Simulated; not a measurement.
# C$_{5}$H$_{3}$F$_{3}$: what the fields show

The calculation's input:

```
crystal:
  periodic: [false, false, false]
  atoms:
    - {symbol: C, position_ang: [-1.329035, 2.026337, 2.059834]}
    - {symbol: C, position_ang: [-0.971399, 1.120427, 1.336454]}
    - {symbol: C, position_ang: [-0.531894, 0.047815, 0.516754]}
    - {symbol: C, position_ang: [-0.936791, -0.149348, -0.744922]}
    - {symbol: C, position_ang: [-0.450653, -1.290661, -1.574831]}
    - {symbol: F, position_ang: [0.414154, -2.068353, -0.920877]}
    - {symbol: F, position_ang: [-1.470122, -2.061303, -1.969474]}
    - {symbol: F, position_ang: [0.157507, -0.850184, -2.681656]}
    - {symbol: H, position_ang: [-1.649431, 2.831057, 2.696150]}
    - {symbol: H, position_ang: [0.183865, -0.654034, 0.959843]}
    - {symbol: H, position_ang: [-1.648318, 0.516696, -1.239077]}
basis:
  gaussian:
    orbitals: def2-SVPD
hamiltonian:
  xc: pbe0
output: {forces: true, orbitals: {seedname: orbitals}}
```

Run with:

```sh
dft run input.yaml --threads 2 --pin off --max-ram 5220MiB --events-out events.jsonl --progress --plain --runs-dir runs
```

Geometry: PBE0-D3(BJ)/def2-SVP.

All numbers below come from isolated molecule in a Gaussian basis; Kohn-Sham density functional theory, functional PBE0.

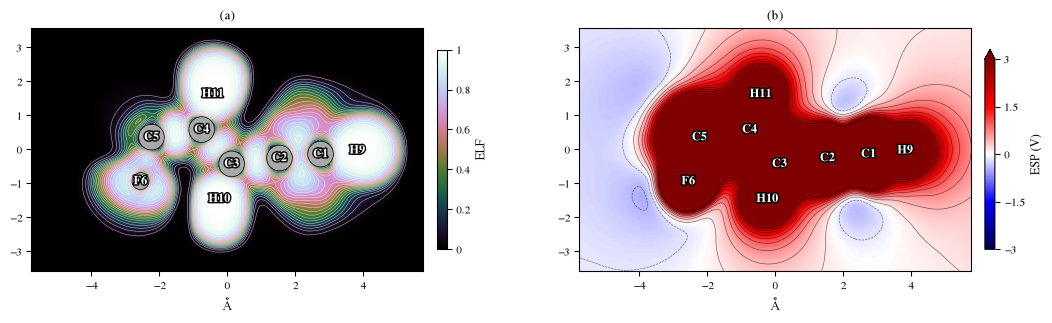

Figure 1. (a) ELF; (b) molecular electrostatic potential on the plane of atoms C3, C4 and H11. Grey discs cover the atomic cores in the ELF map.

Interpret the plot.

Answer.
- The plane passes through C, F and H nuclei.
- C–C (1.21 Å): the ELF peaks at about 0.85 between the atoms; a short, multiple covalent bond.
- C–F (1.33 Å): the ELF peaks at about 0.85 between the atoms, as expected for a shared but strongly polarised pair.
- C–H (1.07 Å): the ELF climbs to about 1 towards the hydrogen, as it does in any bond to H: a covalent bond by its length.
- C–C (1.34 Å): the ELF peaks at about 0.95 between the atoms: a multiple bond.
- The ELF also peaks beside F6, away from the bonds: lone-pair regions.
- In this plane, outside the dense part of the molecule, the potential is most negative (−0.5 V) near F6.

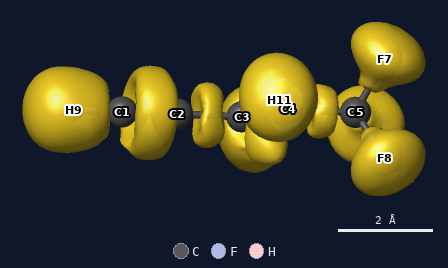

Figure 2. Isosurface of the electron localisation function at 0.75 (yellow), seen from one side. Core shells and regions of very low density are left out.

What do the ELF domains correspond to?

Answer. At this value the surface marks out four regions between bonded C–C atoms (shared pairs), three regions around hydrogen nuclei and three regions on F in which the atom's valence shell and bonds are merged.

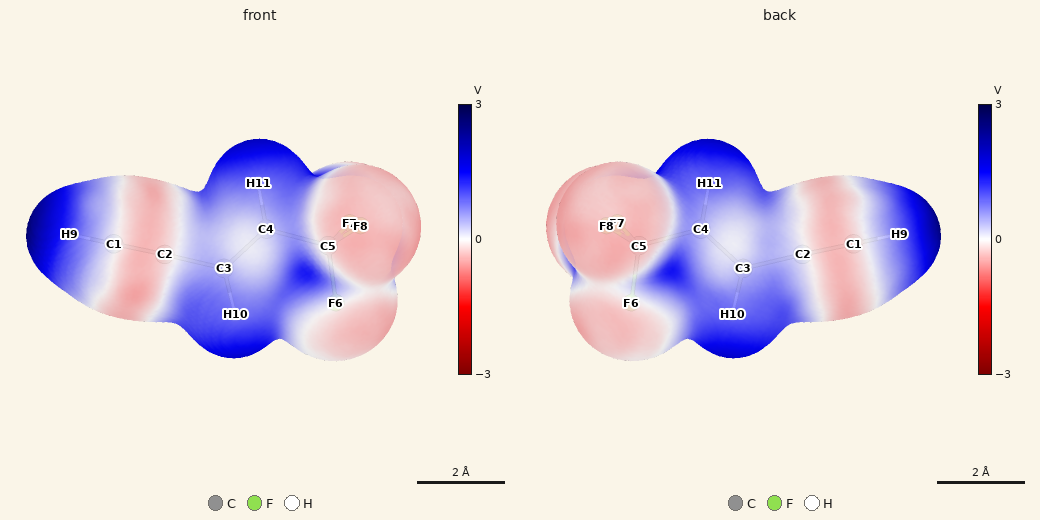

Figure 3. The electrostatic potential painted on the density surface at 0.004 e/bohr³, seen from the front and from behind; the colour scale runs from red (negative) to blue (positive).

Describe the electrostatic potential map.

Answer. The most negative region (about −0.5 V, or −12 kcal/mol for a unit charge) lies over C1, C2, F7 and F8, the most positive (about +2.5 V, or +58 kcal/mol for a unit charge) over H9.

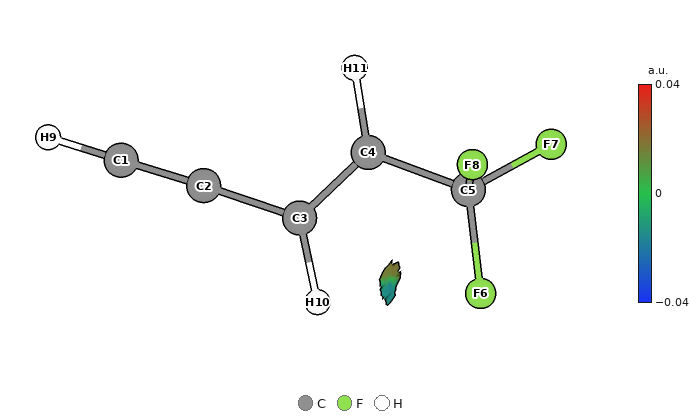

Figure 4. Non-covalent interaction (NCI) plot: the surface where the reduced density gradient is 0.4, for densities under 0.05 a.u., coloured by sign(λ₂)ρ; seen at a tilt.

Identify the weak interactions.

Answer. Between H10 and C3 on one side and F6 and C5 on the other: a weak contact, attractive (blue-green) on one side and crowded (olive to red) on the other.

Timing: the run behind this (11 atoms in its input) took 13 s of wall time on 2 threads of AMD EPYC 7R43 (Zen 3). The host was shared with other jobs. The program was a development build.
